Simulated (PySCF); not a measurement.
# C₃H₂FIO: NMR shieldings

Wanted: NMR shieldings for C₃H₂FIO (`O=C/C(I)=C\F`).

Computed with PySCF 2.14.0 and routines of our own; the level stands in each step. Atoms count from 0.

## Step 1: The starting structure

8 atoms, charge 0, multiplicity 1; geometry from: GFN2-xTB.

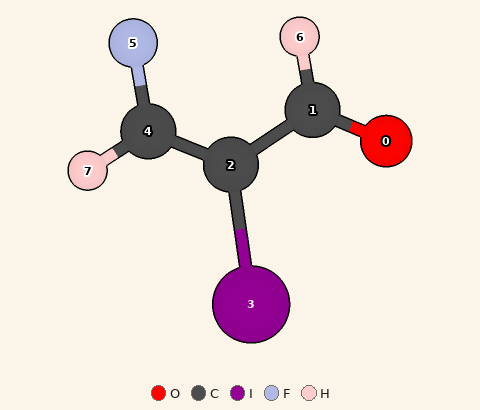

The starting geometry (oxygen red, carbon dark grey, iodine purple, fluorine light blue, hydrogen pink).

## Step 2: NMR shieldings: PBE/pcSseg-1 I:us-x2c-TZVPall-2c, spin–orbit

What the job is given:

```
{"job": {"kind": "hnmr", "xc": "PBE", "basis": {"default": "pcSseg-1", "I": "us-x2c-TZVPall-2c"}, "rel": "so"}, "charge": 0, "multiplicity": 1}
O     -2.265456     0.504477     0.126055
C     -1.256217    -0.129136     0.241717
C      0.066646     0.358805    -0.166642
I      0.089911     2.286218    -0.988630
C      1.202222    -0.328212    -0.044024
F      1.222554    -1.552786     0.474809
H     -1.234136    -1.146985     0.670716
H      2.183533     0.017030    -0.338565
```

Method: PBE/pcSseg-1 I:us-x2c-TZVPall-2c GIAO NMR shielding, X2C with spin-orbit coupling, screened-nuclear two-electron part, Gaussian nuclei, gas phase.

Started as:

```console
> OMP_NUM_THREADS=1 python heavy_run.py task.json out
```

The driver reads the jobs from task.json and runs them one after another.

The log of the run:

```text
spin-free SCF
coarse grid: 38992 points
cycle   1  E = -7405.4446494308  dE =  6.061e-01  |g| = 9.173e-01  |ddm| = 9.411e+00
cycle   2  E = -7402.3856020530  dE =  3.059e+00  |g| = 3.093e+00  |ddm| = 3.580e+00
cycle   3  E = -7405.4803211092  dE = -3.095e+00  |g| = 6.663e-01  |ddm| = 3.499e+00
cycle   4  E = -7405.5814672286  dE = -1.011e-01  |g| = 2.814e-01  |ddm| = 1.022e+00
cycle   5  E = -7405.5933277919  dE = -1.186e-02  |g| = 1.620e-01  |ddm| = 4.295e-01
cycle   6  E = -7405.5982140874  dE = -4.886e-03  |g| = 7.100e-02  |ddm| = 2.167e-01
cycle   7  E = -7405.5994918020  dE = -1.278e-03  |g| = 2.220e-02  |ddm| = 7.737e-02
cycle   8  E = -7405.5995678375  dE = -7.604e-05  |g| = 4.006e-03  |ddm| = 1.898e-02
cycle   9  E = -7405.5995700220  dE = -2.185e-06  |g| = 2.420e-03  |ddm| = 6.213e-03
final grid: 81224 points
cycle  10  E = -7405.5969748914  dE =  3.296e-06  |g| = 5.770e-03  |ddm| = 7.799e-03
cycle  11  E = -7405.5969452998  dE =  2.959e-05  |g| = 1.352e-02  |ddm| = 1.710e-02
cycle  12  E = -7405.5969794019  dE = -3.410e-05  |g| = 2.336e-03  |ddm| = 1.308e-02
cycle  13  E = -7405.5969803543  dE = -9.524e-07  |g| = 1.348e-03  |ddm| = 3.635e-03
cycle  14  E = -7405.5969807821  dE = -4.278e-07  |g| = 3.940e-04  |ddm| = 1.661e-03
cycle  15  E = -7405.5969808116  dE = -2.953e-08  |g| = 1.218e-04  |ddm| = 5.035e-04
cycle  16  E = -7405.5969808150  dE = -3.329e-09  |g| = 2.772e-05  |ddm| = 1.210e-04
converged SCF energy = -7405.5969808150
two-component SCF
cycle   1  E = -7404.6630584316  dE = -7.405e+03  |FDS-SDF| = 5.765e+01
cycle   2  E = -7406.8217210832  dE = -2.159e+00  |FDS-SDF| = 9.248e-02
cycle   3  E = -7406.8217091827  dE =  1.190e-05  |FDS-SDF| = 1.755e-02
cycle   4  E = -7406.8216073125  dE =  1.019e-04  |FDS-SDF| = 2.462e-02
cycle   5  E = -7406.8217275211  dE = -1.202e-04  |FDS-SDF| = 7.775e-03
cycle   6  E = -7406.8217366720  dE = -9.151e-06  |FDS-SDF| = 2.429e-03
cycle   7  E = -7406.8217376957  dE = -1.024e-06  |FDS-SDF| = 6.839e-04
cycle   8  E = -7406.8217377701  dE = -7.443e-08  |FDS-SDF| = 3.024e-04
cycle   9  E = -7406.8217377930  dE = -2.291e-08  |FDS-SDF| = 3.516e-05
converged, E = -7406.8217377930

Field gradients (au) and densities at the nuclei (bohr^-3)
atom        Vxx        Vyy        Vzz        centre      nuclear mean
  0 O      0.4466     1.5190    -1.9656        282.572        282.571
  1 C     -0.1784    -0.2752     0.4536        114.557        114.557
  2 C      0.0402     0.2236    -0.2638        114.642        114.642
  3 I     -6.1327    -6.8970    13.0297     227886.523     225827.519
  4 C      0.1013     0.3666    -0.4679        114.545        114.545
  5 F     -1.0369    -1.7609     2.7978        407.059        407.058
  6 H     -0.1323    -0.1408     0.2731          0.388          0.388
  7 H     -0.1425    -0.1712     0.3137          0.387          0.387
without picture change
  3 I                           14.1646                    484268.340

Core orbital energies (eV)
atom   shell        mean    spread
  3 I  1s       -32914.966   0.000
  3 I  2s        -5085.333   0.000
  3 I  3s        -1026.286   0.000
  3 I  4s         -179.927   0.000
  3 I  5s          -17.798   0.000
  3 I  2p1/2     -4770.399   0.000
  3 I  2p3/2     -4473.476   0.044
  3 I  3p1/2      -896.372   0.000
  3 I  3p3/2      -840.345   0.108
  3 I  4p1/2      -134.649   0.000
  3 I  4p3/2      -123.714   0.240
  3 I  3d3/2      -611.589   0.100
  3 I  3d5/2      -599.983   0.130
  3 I  4d3/2       -50.923   0.276
  3 I  4d5/2       -49.217   0.369

Shielding tensors (ppm)
atom      isotropic    diamagn.    paramagn.     s11        s22        s33       span
  0 O      -356.62      395.88     -752.50   -1014.78    -394.48     339.41    1354.19
  1 C         3.03      244.86     -241.83     -82.27      -9.60     100.97     183.24
  2 C        73.51      260.61     -187.10     -22.25     112.23     130.55     152.81
  3 I      4886.78     5094.69     -207.91    4007.50    4535.40    6117.43    2109.93
  4 C        11.56      245.75     -234.19     -77.75      55.67      56.76     134.52
  5 F       218.84      471.90     -253.06      69.94     201.23     385.35     315.40
  6 H        22.15       28.39       -6.25      20.50      21.23      24.71       4.21
  7 H        23.36       28.70       -5.35      18.14      22.34      29.60      11.46
```

It took 53 s on 1 thread of Intel Xeon 6975P-C, shared host; peak memory 0.91 GiB.

Key values:

```tsv
quantity	value
energy from spin-orbit coupling	-1.2248 Eh
```

## Step 3: NMR shieldings: PBE/pcSseg-1 I:us-x2c-TZVPall-2c, spin-free

Settings changed since step 2:

```diff
@@ -1,2 +1,2 @@
-{"job": {"kind": "hnmr", "xc": "PBE", "basis": {"default": "pcSseg-1", "I": "us-x2c-TZVPall-2c"}, "rel": "so"}, "charge": 0, "multiplicity": 1}
+{"job": {"kind": "hnmr", "xc": "PBE", "basis": {"default": "pcSseg-1", "I": "us-x2c-TZVPall-2c"}, "rel": "sf"}, "charge": 0, "multiplicity": 1}
 O     -2.265456     0.504477     0.126055
```

With the program's defaults for keys left out, this is: PBE/pcSseg-1 I:us-x2c-TZVPall-2c GIAO NMR shielding, spin-free X2C, Gaussian nuclei, gas phase.

The log of the run:

```text
spin-free SCF
coarse grid: 38992 points
cycle   1  E = -7405.4446494308  dE =  6.061e-01  |g| = 9.173e-01  |ddm| = 9.411e+00
cycle   2  E = -7402.3856020530  dE =  3.059e+00  |g| = 3.093e+00  |ddm| = 3.580e+00
cycle   3  E = -7405.4803211092  dE = -3.095e+00  |g| = 6.663e-01  |ddm| = 3.499e+00
cycle   4  E = -7405.5814672286  dE = -1.011e-01  |g| = 2.814e-01  |ddm| = 1.022e+00
cycle   5  E = -7405.5933277919  dE = -1.186e-02  |g| = 1.620e-01  |ddm| = 4.295e-01
cycle   6  E = -7405.5982140874  dE = -4.886e-03  |g| = 7.100e-02  |ddm| = 2.167e-01
cycle   7  E = -7405.5994918020  dE = -1.278e-03  |g| = 2.220e-02  |ddm| = 7.737e-02
cycle   8  E = -7405.5995678375  dE = -7.604e-05  |g| = 4.006e-03  |ddm| = 1.898e-02
cycle   9  E = -7405.5995700220  dE = -2.185e-06  |g| = 2.420e-03  |ddm| = 6.213e-03
final grid: 81224 points
cycle  10  E = -7405.5969748914  dE =  3.296e-06  |g| = 5.770e-03  |ddm| = 7.799e-03
cycle  11  E = -7405.5969452998  dE =  2.959e-05  |g| = 1.352e-02  |ddm| = 1.710e-02
cycle  12  E = -7405.5969794019  dE = -3.410e-05  |g| = 2.336e-03  |ddm| = 1.308e-02
cycle  13  E = -7405.5969803543  dE = -9.524e-07  |g| = 1.348e-03  |ddm| = 3.635e-03
cycle  14  E = -7405.5969807821  dE = -4.278e-07  |g| = 3.940e-04  |ddm| = 1.661e-03
cycle  15  E = -7405.5969808116  dE = -2.953e-08  |g| = 1.218e-04  |ddm| = 5.035e-04
cycle  16  E = -7405.5969808150  dE = -3.329e-09  |g| = 2.772e-05  |ddm| = 1.210e-04
converged SCF energy = -7405.5969808150
check of the scalar solution
cycle   1  E = -7405.5969808150  dE = -7.406e+03  |FDS-SDF| = 6.475e+00
cycle   2  E = -7405.5988562699  dE = -1.875e-03  |FDS-SDF| = 4.094e-03
cycle   3  E = -7405.5988562654  dE =  4.537e-09  |FDS-SDF| = 2.379e-04
cycle   4  E = -7405.5988562250  dE =  4.041e-08  |FDS-SDF| = 4.679e-04
cycle   5  E = -7405.5988562695  dE = -4.452e-08  |FDS-SDF| = 1.239e-04
cycle   6  E = -7405.5988562724  dE = -2.888e-09  |FDS-SDF| = 2.330e-05
converged, E = -7405.5988562724

Field gradients (au) and densities at the nuclei (bohr^-3)
atom        Vxx        Vyy        Vzz        centre      nuclear mean
  0 O      0.4465     1.5202    -1.9667        282.573        282.572
  1 C     -0.1777    -0.2753     0.4530        114.557        114.557
  2 C      0.0362     0.2306    -0.2668        114.640        114.640
  3 I     -6.1891    -6.9603    13.1494     227719.278     225660.274
  4 C      0.1011     0.3665    -0.4677        114.545        114.545
  5 F     -1.0385    -1.7621     2.8006        407.059        407.058
  6 H     -0.1323    -0.1408     0.2731          0.388          0.388
  7 H     -0.1425    -0.1712     0.3137          0.387          0.387
without picture change
  3 I                           14.3655                    484289.016

Core orbital energies (eV)
atom   shell        mean    spread
  3 I  1s       -32917.118   0.000
  3 I  2s        -5085.751   0.000
  3 I  3s        -1026.393   0.000
  3 I  4s         -179.960   0.000
  3 I  5s          -17.807   0.000
  3 I  2p        -4568.444   0.067
  3 I  3p         -858.323   0.164
  3 I  4p         -127.228   0.367
  3 I  3d         -604.678   0.146
  3 I  4d          -49.918   0.420

Shielding tensors (ppm)
atom      isotropic    diamagn.    paramagn.     s11        s22        s33       span
  0 O      -355.64      395.36     -751.00   -1014.06    -402.08     349.21    1363.27
  1 C         3.12      244.81     -241.69     -82.65      -9.35     101.36     184.01
  2 C        47.77      260.00     -212.23     -17.72      79.19      81.84      99.55
  3 I      3564.09     5559.32    -1995.22    2371.36    2934.42    5386.51    3015.15
  4 C        14.22      245.72     -231.50     -79.25      54.94      66.97     146.22
  5 F       218.18      471.63     -253.45      68.37     203.29     382.88     314.51
  6 H        21.09       28.37       -7.28      18.16      20.36      24.76       6.61
  7 H        23.59       28.62       -5.04      18.44      22.03      30.30      11.86
```

It took 14 s on 1 thread of Intel Xeon 6975P-C, shared host; peak memory 0.84 GiB.

## Step 4: Shieldings side by side

```tsv
run	I3	C2	C4	H6	O0	F5	H7	time
step 2, PBE/pcSseg-1 I:us-x2c-TZVPall-2c, spin–orbit	4886.8	73.5	11.6	22.1	-356.6	218.8	23.4	53 s
step 3, PBE/pcSseg-1 I:us-x2c-TZVPall-2c, spin-free	3564.1	47.8	14.2	21.1	-355.6	218.2	23.6	14 s
```

## Step 5: What came out

```
                                                                              quantity                                                         value
energy from spin-orbit coupling (step 2, PBE/pcSseg-1 I:us-x2c-TZVPall-2c, spin–orbit)                                                    -1.2248 Eh
                     shieldings (step 2, PBE/pcSseg-1 I:us-x2c-TZVPall-2c, spin–orbit)  O0 -356.6, C1 3.0, C2 73.5, I3 4886.8, C4 11.6, F5 218.8 ppm
                      shieldings (step 3, PBE/pcSseg-1 I:us-x2c-TZVPall-2c, spin-free)  O0 -355.6, C1 3.1, C2 47.8, I3 3564.1, C4 14.2, F5 218.2 ppm
```

A contracted two-component basis is stiff near heavy nuclei, so the absolute shieldings of the heavy atoms from it are rough. In step 2, I3 has the widest tensor, 2110 ppm. I3 moves most between the runs, by 1323 ppm; the labels say what changes from run to run.
